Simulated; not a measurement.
# Gate voltage at the highest density: 2H-MoSSe monolayer

A layer charged from two gates alike needs a voltage that grows with the carrier density; the slope is e over the total capacitance.

**Method.** Plane waves with PAW datasets (the program's set soft_2), PBE-D3(BJ); isolated slab, charged sheets 4 Å from the outer atoms behind model barriers, atoms held, Fermi-Dirac smearing of 0.02585 eV. The voltage is that of the gates (their mean) against the layer's Fermi level, from the uncharged case, which has a gap of 1.67 eV.

| run | added electrons (10¹³ per cm²) | gate voltage (V) |
| --- | --- | --- |
| run 1 | 0.50 | 0.94 |
| run 2 | 2.00 | 1.38 |
| run 3 | 6.00 | ? |

Q: Estimate the withheld value from the rows shown.

Two rows fix a line: slope = (1.38 − 0.94) / (2.00 − 0.50) = 0.2933, intercept 0.7934. The capacitance is 1.602/0.2933 = 5.46 µF/cm², against 4.43 µF/cm² for plates 4 Å apart in vacuum on both sides; it is the larger, as where the added charge has its centre outside the outer atoms (not examined here). The intercept is mostly the shift of the Fermi level from inside the gap to the band edge. At 6.00 it gives 0.2933 × 6.00 + 0.7934 = 2.55 V, beyond the rows fitted. Rounding of the rows alone allows about ±0.032 V there; two rows can't show whether the line holds.

The run itself gives 2.48 V: a miss of −0.07 V, or 2.8 % of the value. The capacitance rises a little towards the highest density.

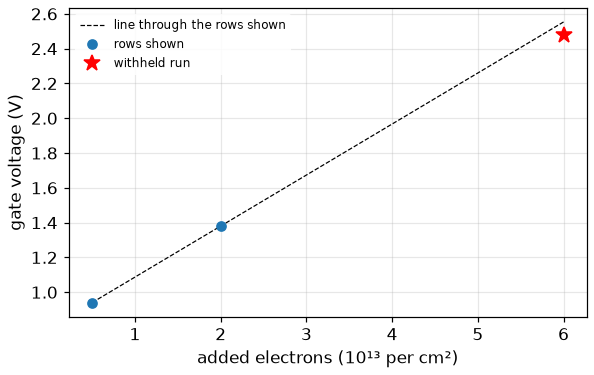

The fit and the withheld run.

Caveats: The gates are model sheets, not atoms, and low densities sample few k-points.

Wall times in the study that this comes from, which may hold more runs than are used here (PBE-D3(BJ), MoSeS, 3 atoms, cutoff 420 eV), all on 4 threads of Arm Neoverse V1, shared host:

| run | charge | k-mesh | wall time |
| --- | --- | --- | --- |
| cell relaxation | 0 | 12×12×1 | 28 s |
| SCF, bands and DOS | 0 | 54×54×1 | 87 s |
| SCF | -0.004482 | 54×54×1 | 100 s |
| SCF | +0.004482 | 54×54×1 | 88 s |
| SCF | -0.017928 | 54×54×1 | 86 s |
| SCF | +0.017928 | 54×54×1 | 82 s |
| SCF, bands and DOS | -0.053782 | 54×54×1 | 89 s |
| SCF, bands and DOS | +0.053782 | 54×54×1 | 87 s |
